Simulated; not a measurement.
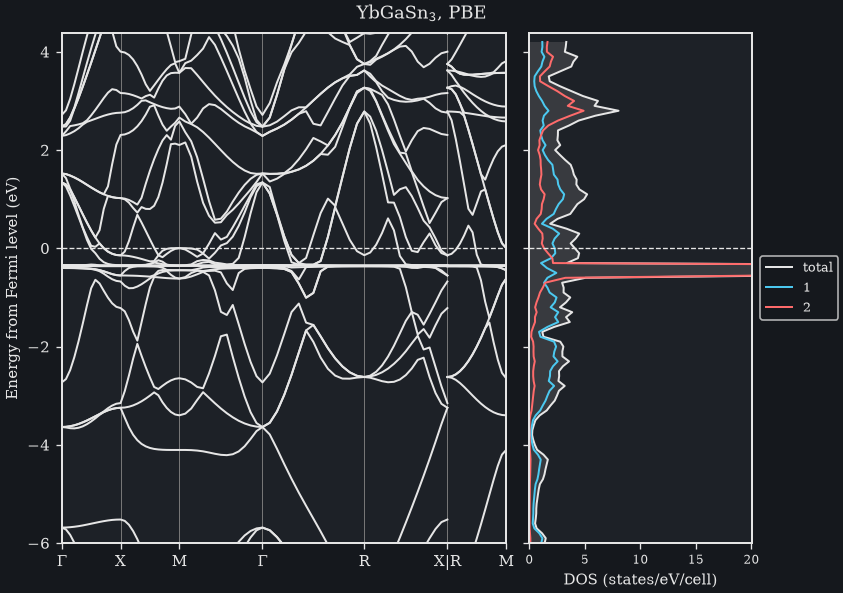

Band structure and density of states. Energies are counted from the Fermi level. The partial curves are projected on Löwdin-orthogonalised atomic shells.

Structure: YbGaSn3, space group Pm-3m (No. 221), 5 atoms in the cell.

Method: DFT PBE, scalar-relativistic, plane waves, PAW, no spin polarisation, 8×8×8 k mesh, 420 eV cutoff.

Q: Assign each number in the legend. The candidates: Sn, Yb.

A: 1 is Sn; 2 is Yb.

Q: Metal, semiconductor or insulator?

A: A metal: 3 bands cross the Fermi level along this path.

The structure is an invented one, so it need not be a known or stable phase. Spin-orbit coupling is left out, which matters for Yb.

Time and hardware: the PBE single point behind this (5 atoms in its input) took 96 s of wall time on one thread of Arm Neoverse V1, with a peak memory of 0.68 GiB. The host was shared, and the program was a development build.
